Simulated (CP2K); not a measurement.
# C4H9Cl (SMILES CCCCCl): HF/STO-3G

Aim: the energy change on altering one bond length of C4H9Cl at HF/STO-3G, from 2 runs. 

The results are computed with CP2K 2026.2.

### 1 Starting point

C4H9Cl: 14 atoms, total charge 0, spin state singlet. As SMILES, `CCCCCl`. Geometry: relaxed at PBE0-D4/def2-TZVP. This is one conformer, not always the lowest.

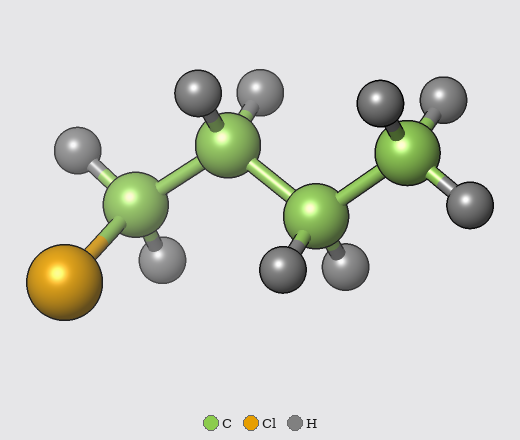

Viewed from a chosen angle; carbon green, chlorine amber, hydrogen grey.

### 2 A single-point energy at HF/STO-3G

The input, qs.inp:

```
&GLOBAL
 PROJECT_NAME qs
 RUN_TYPE ENERGY
 PRINT_LEVEL MEDIUM
&END

&FORCE_EVAL
 METHOD QUICKSTEP
 &DFT
  BASIS_SET_FILE_NAME ./sto_3g.basis
  POTENTIAL_FILE_NAME POTENTIAL
  &QS
   METHOD GAPW
   EPS_DEFAULT 1.0E-10
  &END
  &MGRID
   CUTOFF 280
   REL_CUTOFF 50
   NGRIDS 4
  &END
  &POISSON
   PERIODIC NONE
   POISSON_SOLVER MULTIPOLE
  &END
  &SCF
   SCF_GUESS ATOMIC
   EPS_SCF 1.0E-07
   MAX_SCF 100
   ADDED_MOS 10
   &DIAGONALIZATION
    ALGORITHM STANDARD
   &END
   &MIXING
    METHOD DIRECT_P_MIXING
    ALPHA 0.4
   &END
  &END
  &XC
   &XC_FUNCTIONAL NONE
   &END
   &HF
    FRACTION 1
    &SCREENING
     EPS_SCHWARZ 1.0E-10
    &END
    &MEMORY
     MAX_MEMORY 1050
    &END
   &END
  &END
  &PRINT
   &MOMENTS
    PERIODIC F
    REFERENCE COM
    MAX_MOMENT 1
   &END
   &MO ON
    ENERGIES T
    OCCUPATION_NUMBERS T
    NDIGITS 6
    &EACH
     QS_SCF 0
    &END
    ADD_LAST NUMERIC
   &END
   &LOWDIN ON
   &END
   &HIRSHFELD OFF
   &END
   &MO_MOLDEN ON
    NDIGITS 8
   &END
  &END
 &END
 &SUBSYS
  &CELL
   ABC 11.7 9.9 10.5
   PERIODIC NONE
  &END
  &COORD
   C     -1.524400     0.759500     0.972100
   C     -0.619100     0.408500    -0.195200
   C      0.553200    -0.463500     0.220100
   C      1.473800    -0.851500    -0.912800
   Cl     2.323200     0.561500    -1.610000
   H     -1.939800    -0.138700     1.438100
   H     -0.976300     1.307300     1.743600
   H     -2.360800     1.385100     0.653500
   H     -0.238300     1.323100    -0.658700
   H     -1.195700    -0.111200    -0.969500
   H      1.135500     0.036600     1.001100
   H      0.177600    -1.396000     0.661200
   H      0.925600    -1.313600    -1.734800
   H      2.252500    -1.536300    -0.579900
  &END
  &TOPOLOGY
   &CENTER_COORDINATES
   &END
  &END
  &KIND C
   BASIS_SET STO-3G
   POTENTIAL ALL
   LEBEDEV_GRID 194
   RADIAL_GRID 100
  &END
  &KIND Cl
   BASIS_SET STO-3G
   POTENTIAL ALL
   LEBEDEV_GRID 194
   RADIAL_GRID 100
  &END
  &KIND H
   BASIS_SET STO-3G
   POTENTIAL ALL
   LEBEDEV_GRID 194
   RADIAL_GRID 100
  &END
 &END
&END
```

On the command line:

```bash
$ OMP_NUM_THREADS=1 cp2k.psmp -i qs.inp -o qs.out
```

Output, cut to the lines that bear on the results:

```text
CP2K| version string:                                       CP2K version 2026.2
[...]
 GLOBAL| Method name                                                        CP2K
[...]
 GLOBAL| Run type                                                         ENERGY
[...]
 DFT| Spin restricted Kohn-Sham (RKS) calculation                            RKS
 DFT| Multiplicity                                                             1
[...]
 DFT| Charge                                                                   0
[...]
 QS| Method:                                                                GAPW
[...]
 QS| Density cutoff [a.u.]:                                                140.0
[...]
 QS| Relative density cutoff [a.u.]:                                        25.0
[...]
                             - Atoms:                                         14
[...]
                             - Spherical basis functions:                     38
[...]
 Number of electrons:                                                         50
[...]
     1 P_Mix/Diag. 0.40E+00    1.7     1.14780821      -608.5374527875 -6.09E+02
[...]
    15 DIIS/Diag.  0.54E-07    0.5     0.00000005      -609.4663539223 -1.02E-12
  *** SCF run converged in    15 steps ***
[...]
  Overlap energy of the core charge distribution:               0.00000746604183
  Self energy of the core charge distribution:               -327.98767850273862
  Core Hamiltonian energy:                                   -282.67399471504342
  Hartree energy:                                             104.16493438127652
  Exchange-correlation energy:                                  0.00000000000000
  Hartree-Fock Exchange energy:                               -51.60891142758533
[...]
                     Mulliken Population Analysis
 #  Atom  Element  Kind  Atomic population                           Net charge
       1     C        1          6.172191                             -0.172191
       2     C        1          6.095065                             -0.095065
       3     C        1          6.093343                             -0.093343
       4     C        1          6.059398                             -0.059398
       5     Cl       2         17.190299                             -0.190299
       6     H        3          0.944629                              0.055371
       7     H        3          0.942141                              0.057859
       8     H        3          0.939061                              0.060939
       9     H        3          0.933465                              0.066535
      10     H        3          0.947101                              0.052899
      11     H        3          0.931958                              0.068042
      12     H        3          0.936924                              0.063076
[...]
  Dipole moment [Debye]
    X= -0.1339413E+01 Y= -0.1739756E+01 Z=  0.1098052E+01  Total=      2.4548924
 ENERGY| Total FORCE_EVAL ( QS ) energy [hartree]           -609.466353922272106
[...]
```

It took 11 s on 1 thread of Intel Xeon Platinum 8259CL at 2.50GHz (Skylake/Cascade Lake), shared host; peak memory 0.62 GiB.

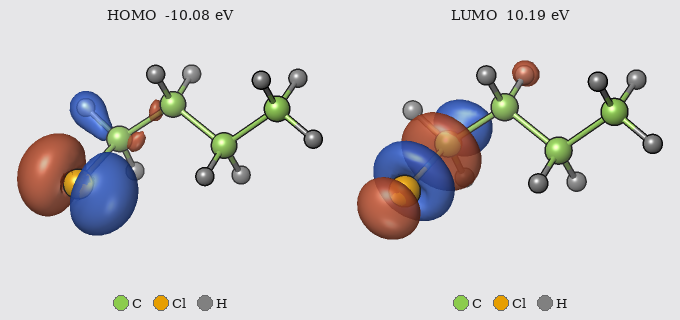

Frontier orbitals of this run, surfaces at ±0.2 Å^-3/2.

### 3 The distorted shape at the same level

The input, calc.inp:

```
&GLOBAL
    PROJECT calc
    RUN_TYPE ENERGY
    PRINT_LEVEL MEDIUM
&END
&FORCE_EVAL
    METHOD QUICKSTEP
    &DFT
        BASIS_SET_FILE_NAME ./sto_3g.basis
        POTENTIAL_FILE_NAME POTENTIAL
        # Quickstep
        &QS
            METHOD GAPW
            EPS_DEFAULT 1.0E-10
        &END
        &MGRID
            CUTOFF 280
            REL_CUTOFF 50
            NGRIDS 4
        &END
        &POISSON
            PERIODIC NONE
            POISSON_SOLVER MULTIPOLE
        &END
        &SCF
            SCF_GUESS ATOMIC
            EPS_SCF 1.0E-07
            MAX_SCF 100
            ADDED_MOS 5
            &DIAGONALIZATION
                ALGORITHM STANDARD
            &END
            &MIXING
                METHOD DIRECT_P_MIXING
                ALPHA 0.4
            &END
        &END
        # functional
        &XC
            &XC_FUNCTIONAL NONE
            &END
            # exact exchange
            &HF
                FRACTION 1
                &SCREENING
                    EPS_SCHWARZ 1.0E-10
                &END
                &MEMORY
                    MAX_MEMORY 1050
                &END
            &END
        &END
        &PRINT
            &MOMENTS
                PERIODIC F
                REFERENCE COM
                MAX_MOMENT 1
            &END
            &MO ON
                ENERGIES T
                OCCUPATION_NUMBERS T
                NDIGITS 6
                &EACH
                    QS_SCF 0
                &END
                ADD_LAST NUMERIC
            &END
            &LOWDIN ON
            &END
            &HIRSHFELD OFF
            &END
        &END
    &END
    &SUBSYS
        &CELL
            ABC 11.7 9.9 10.5
            PERIODIC NONE
        &END
        &COORD
            C      4.344400     5.785100     6.217700
            C      5.249700     5.434100     5.050400
            C      6.422000     4.562100     5.465700
            C      7.342600     4.174100     4.332800
            Cl     8.192000     5.587100     3.635600
            H      3.804375     4.617429     6.823506
            H      4.892500     6.332900     6.989200
            H      3.508000     6.410700     5.899100
            H      5.630500     6.348700     4.586900
            H      4.673100     4.914400     4.276100
            H      7.004300     5.062200     6.246700
            H      6.046400     3.629600     5.906800
            H      6.794400     3.712000     3.510800
            H      8.121300     3.489300     4.665700
        &END
        &KIND C
            BASIS_SET STO-3G
            POTENTIAL ALL
            LEBEDEV_GRID 194
            RADIAL_GRID 100
        &END
        &KIND Cl
            BASIS_SET STO-3G
            POTENTIAL ALL
            LEBEDEV_GRID 194
            RADIAL_GRID 100
        &END
        &KIND H
            BASIS_SET STO-3G
            POTENTIAL ALL
            LEBEDEV_GRID 194
            RADIAL_GRID 100
        &END
    &END
&END
```

On the command line:

```bash
$ OMP_NUM_THREADS=1 cp2k.psmp -i calc.inp -o calc.out
```

Output, cut to the lines that bear on the results:

```text
CP2K| version string:                                       CP2K version 2026.2
[...]
 GLOBAL| Method name                                                        CP2K
[...]
 GLOBAL| Run type                                                         ENERGY
[...]
 DFT| Spin restricted Kohn-Sham (RKS) calculation                            RKS
 DFT| Multiplicity                                                             1
[...]
 DFT| Charge                                                                   0
[...]
 QS| Method:                                                                GAPW
[...]
 QS| Density cutoff [a.u.]:                                                140.0
[...]
 QS| Relative density cutoff [a.u.]:                                        25.0
[...]
                             - Atoms:                                         14
[...]
                             - Spherical basis functions:                     38
[...]
 Number of electrons:                                                         50
[...]
     1 P_Mix/Diag. 0.40E+00    1.7     1.12949473      -608.3351379669 -6.08E+02
[...]
    15 DIIS/Diag.  0.89E-07    0.5     0.00000007      -609.4067309074  9.09E-13
  *** SCF run converged in    15 steps ***
[...]
  Overlap energy of the core charge distribution:               0.00000667142576
  Self energy of the core charge distribution:               -327.98767850273862
  Core Hamiltonian energy:                                   -282.79063618343940
  Hartree energy:                                             104.27235475418550
  Exchange-correlation energy:                                  0.00000000000000
  Hartree-Fock Exchange energy:                               -51.52863844602926
[...]
  Dipole moment [Debye]
    X= -0.1251192E+01 Y= -0.1613018E+01 Z=  0.9982466E+00  Total=      2.2724007
 ENERGY| Total FORCE_EVAL ( QS ) energy [hartree]           -609.406730907375504
[...]
```

Run time: 11 s. Hardware: 1 thread of Intel Xeon Platinum 8259CL at 2.50GHz (Skylake/Cascade Lake), shared host; peak memory 0.62 GiB.

### 4 Outcome

Level: HF/STO-3G.

| quantity | value |
| --- | --- |
| first shape: total energy | -609.46635 Eh |
| first shape: dipole moment | 2.45 D |
| first shape: HOMO energy | -10.08 eV |
| first shape: LUMO energy | 10.19 eV |
| first shape: HOMO–LUMO gap | 20.28 eV |
| distorted shape: total energy | -609.40673 Eh |
| distorted shape: dipole moment | 2.27 D |
| distorted shape: HOMO energy | -10.07 eV |
| distorted shape: LUMO energy | 10.18 eV |
| distorted shape: HOMO–LUMO gap | 20.25 eV |
| energy change with the C1–H6 bond stretched from 1.094 to 1.422 Å | 1.622 eV |

In words: With the C1–H6 bond stretched from 1.094 to 1.422 Å the energy rises by 1.62 eV (157 kJ/mol). The first shape isn't relaxed at this level, so the change isn't measured from a minimum. The minimal basis adds a large error of its own.
